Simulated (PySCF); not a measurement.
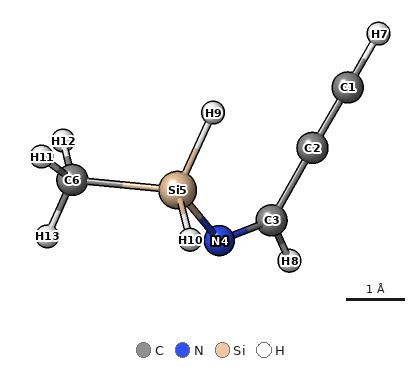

The structure as given in the input (ball-and-stick view, seen at a tilt; atoms are numbered from 1 in the order of the input). Bond lengths as drawn: C–C 1.21 to 1.44 Å, C–H 1.08 to 1.11 Å, C–N 1.27 Å, C–Si 1.87 Å, H–Si 1.49 to 1.50 Å and N–Si 1.76 Å.

**What a change does: excited-state calculation on C$_{4}$H$_{7}$NSi**

System: C$_{4}$H$_{7}$NSi.
Method of the first run: TDDFT PBE0/def2-SVPD, vertical, gas phase, core orbitals frozen in the response (PySCF 2.14.0).

The geometry comes from this level: PBE0-D3(BJ)/def2-SVP. Text and figures count atoms from 1; the logs count them from 0 in places.

Input, the first run:
```
{"job": {"kind": "uv", "xc": "PBE0", "basis": "def2-SVPD", "ip": true}, "charge": 0, "multiplicity": 1}
C      2.524979     1.420634     0.412887
C      1.899922     0.425976     0.108626
C      1.184430    -0.765249    -0.276516
N      0.015397    -1.099167     0.082386
Si    -1.136663    -0.267472     1.119413
C     -2.656905     0.083960     0.086789
H      3.066632     2.306111     0.692621
H      1.751154    -1.428221    -0.959232
H     -0.612113     0.999824     1.726159
H     -1.452823    -1.226636     2.219274
H     -3.473337     0.466419     0.718866
H     -2.438706     0.836994    -0.685719
H     -3.001093    -0.834293    -0.411899
```

The first line tells a small driver script what to run in PySCF; the rest is the geometry in Å.

Command:
```bash
OMP_NUM_THREADS=1 python <driver script> task.json out
```

Hardware: 1 CPU thread, shared host.

Output (the first run):
```
coarse grid: 11376 points
cycle   1  E = -500.0659237656  dE =  4.810e-01  |g| = 4.936e-01  |ddm| = 6.890e+00
cycle   2  E = -499.9841660642  dE =  8.176e-02  |g| = 7.718e-01  |ddm| = 2.696e+00
cycle   3  E = -500.1208129573  dE = -1.366e-01  |g| = 1.596e-01  |ddm| = 1.536e+00
cycle   4  E = -500.1269970472  dE = -6.184e-03  |g| = 3.645e-02  |ddm| = 2.724e-01
cycle   5  E = -500.1273082830  dE = -3.112e-04  |g| = 1.306e-02  |ddm| = 7.685e-02
cycle   6  E = -500.1273447165  dE = -3.643e-05  |g| = 6.635e-03  |ddm| = 2.633e-02
cycle   7  E = -500.1273553407  dE = -1.062e-05  |g| = 1.584e-03  |ddm| = 8.957e-03
cycle   8  E = -500.1273560219  dE = -6.812e-07  |g| = 2.409e-04  |ddm| = 2.975e-03
final grid: 105360 points
cycle   9  E = -500.1919714676  dE = -1.849e-05  |g| = 5.779e-03  |ddm| = 7.782e-02
cycle  10  E = -500.1919675066  dE =  3.961e-06  |g| = 7.133e-03  |ddm| = 2.286e-02
cycle  11  E = -500.1919796918  dE = -1.219e-05  |g| = 1.726e-03  |ddm| = 1.329e-02
cycle  12  E = -500.1919804470  dE = -7.552e-07  |g| = 2.344e-04  |ddm| = 2.794e-03
cycle  13  E = -500.1919804587  dE = -1.167e-08  |g| = 1.009e-04  |ddm| = 4.767e-04
cycle  14  E = -500.1919804605  dE = -1.854e-09  |g| = 5.686e-05  |ddm| = 2.073e-04
cycle  15  E = -500.1919804613  dE = -8.220e-10  |g| = 1.118e-05  |ddm| = 7.674e-05
converged SCF energy = -500.1919804613

Static polarisability (au): isotropic 83.888, principal 63.581 75.974 112.108

Singlet excitations
state   eV       nm        f      main configurations
  1   3.6224    342.3   0.00109   H->L 0.98
  2   4.9326    251.4   0.00001   H-2->L 0.97
  3   5.4922    225.7   0.23470   H-1->L 0.86
  4   6.2510    198.3   0.00794   H-3->L 0.70, H-4->L 0.27
  5   6.3634    194.8   0.02300   H->L+1 0.86
  6   6.4673    191.7   0.04160   H-4->L 0.60, H-3->L 0.23, H->L+1 0.09
  7   6.6226    187.2   0.00007   H-1->L+1 0.86
  8   7.0053    177.0   0.03142   H->L+2 0.94
  9   7.1965    172.3   0.00916   H->L+3 0.90
 10   7.5800    163.6   0.08968   H->L+4 0.91

Triplet excitations (Tamm-Dancoff, eV): 3.0163 3.6456 4.5836 5.3716
Vertical ionisation energy (delta-SCF) = 9.1127 eV
Vertical electron affinity (delta-SCF) = 0.0067 eV
```

The input of the second run differs as follows (lines with − go, lines with + come):
```diff
-"basis": "def2-SVPD"
-"ip": true
+"basis": "6-31G*"
```

Predict how the results change.

The total energy of the second run is 130.7 kcal/mol lower, which measures the change of settings and not a stability. The HOMO goes from −7.30 to −7.05 eV. The LUMO goes from −1.81 to −1.43 eV. The dipole moment goes from 1.59 to 1.68 D. The lowest excitation goes from 3.62 to 3.71 eV. The strongest computed line goes from 5.49 to 8.06 eV (the strongest in each run, whichever transition that is). Diffuse functions give room to the loosely bound empty orbitals, which lowers the LUMO. The SCF takes 14 iterations against 15. The basis functions go from 180 to 102.

Output (the second run):
```
coarse grid: 11376 points
cycle   1  E = -500.3924885609  dE =  5.365e-01  |g| = 5.130e-01  |ddm| = 3.535e+00
cycle   2  E = -500.3180473646  dE =  7.444e-02  |g| = 7.640e-01  |ddm| = 1.306e+00
cycle   3  E = -500.4515696114  dE = -1.335e-01  |g| = 1.678e-01  |ddm| = 8.327e-01
cycle   4  E = -500.4585056920  dE = -6.936e-03  |g| = 3.450e-02  |ddm| = 1.781e-01
cycle   5  E = -500.4587850352  dE = -2.793e-04  |g| = 1.162e-02  |ddm| = 4.044e-02
cycle   6  E = -500.4588148185  dE = -2.978e-05  |g| = 5.597e-03  |ddm| = 1.451e-02
cycle   7  E = -500.4588221217  dE = -7.303e-06  |g| = 1.707e-03  |ddm| = 5.575e-03
final grid: 105360 points
cycle   8  E = -500.4002564956  dE = -1.450e-05  |g| = 7.360e-03  |ddm| = 1.968e-02
cycle   9  E = -500.4002325998  dE =  2.390e-05  |g| = 1.204e-02  |ddm| = 1.668e-02
cycle  10  E = -500.4002691110  dE = -3.651e-05  |g| = 2.939e-03  |ddm| = 1.135e-02
cycle  11  E = -500.4002713987  dE = -2.288e-06  |g| = 2.313e-04  |ddm| = 2.419e-03
cycle  12  E = -500.4002714105  dE = -1.184e-08  |g| = 1.271e-04  |ddm| = 3.458e-04
cycle  13  E = -500.4002714137  dE = -3.167e-09  |g| = 5.757e-05  |ddm| = 1.451e-04
cycle  14  E = -500.4002714145  dE = -7.796e-10  |g| = 9.835e-06  |ddm| = 6.049e-05
converged SCF energy = -500.4002714145

Static polarisability (au): isotropic 67.940, principal 45.178 61.032 97.609

Singlet excitations
state   eV       nm        f      main configurations
  1   3.7104    334.2   0.00110   H->L 0.99
  2   4.9642    249.8   0.00004   H-2->L 0.98
  3   5.5882    221.9   0.22154   H-1->L 0.84, H-2->L+1 0.09
  4   6.4978    190.8   0.02182   H-3->L 0.71, H-4->L 0.26
  5   6.6459    186.6   0.02504   H->L+1 0.68, H-4->L 0.22
  6   6.7158    184.6   0.04297   H-4->L 0.48, H->L+1 0.25, H-3->L 0.20
  7   6.7787    182.9   0.00026   H-1->L+1 0.88
  8   7.4853    165.6   0.07609   H->L+2 0.96
  9   7.8907    157.1   0.02894   H->L+3 0.89
 10   8.0576    153.9   0.26285   H-1->L+2 0.45, H-2->L+1 0.27

Triplet excitations (Tamm-Dancoff, eV): 3.0804 3.6456 4.6038 5.4126
```

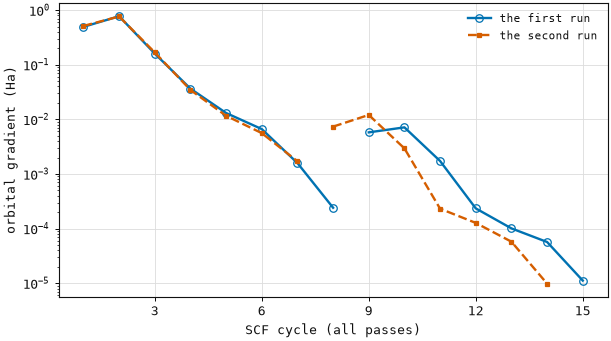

Convergence of the two runs: orbital gradient against the SCF cycle. A break in a curve parts two SCF passes (coarse and final grid). The first run takes 15 cycles in all, and the second run takes 14.

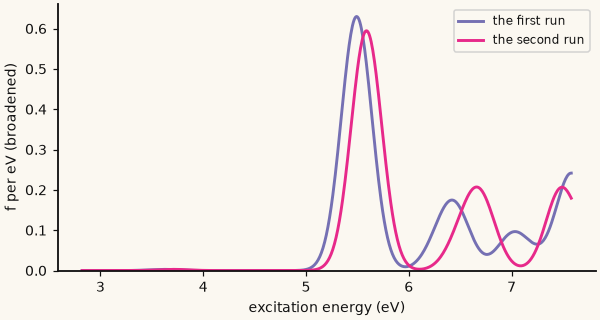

Absorption of the two runs from their computed states, each broadened by a Gaussian of 0.35 eV full width; the range ends where the shorter list of states ends.

The two runs side by side:

| quantity | the first run | the second run |
| --- | --- | --- |
| outcome | converged | converged |
| total energy (hartree) | −500.191980 | −500.400271 |
| HOMO (eV) | −7.30 | −7.05 |
| LUMO (eV) | −1.81 | −1.43 |
| dipole moment (D) | 1.59 | 1.68 |
| lowest excitation (eV) | 3.62 | 3.71 |
| SCF iterations | 15 | 14 |
| strongest computed line (eV) | 5.49 | 8.06 |
| basis functions | 180 | 102 |
| wall time (shared host) | 69 s | 7.8 s |

Hardware used for the timed runs behind this: one thread of Arm Neoverse V2. The machines were shared with other jobs.
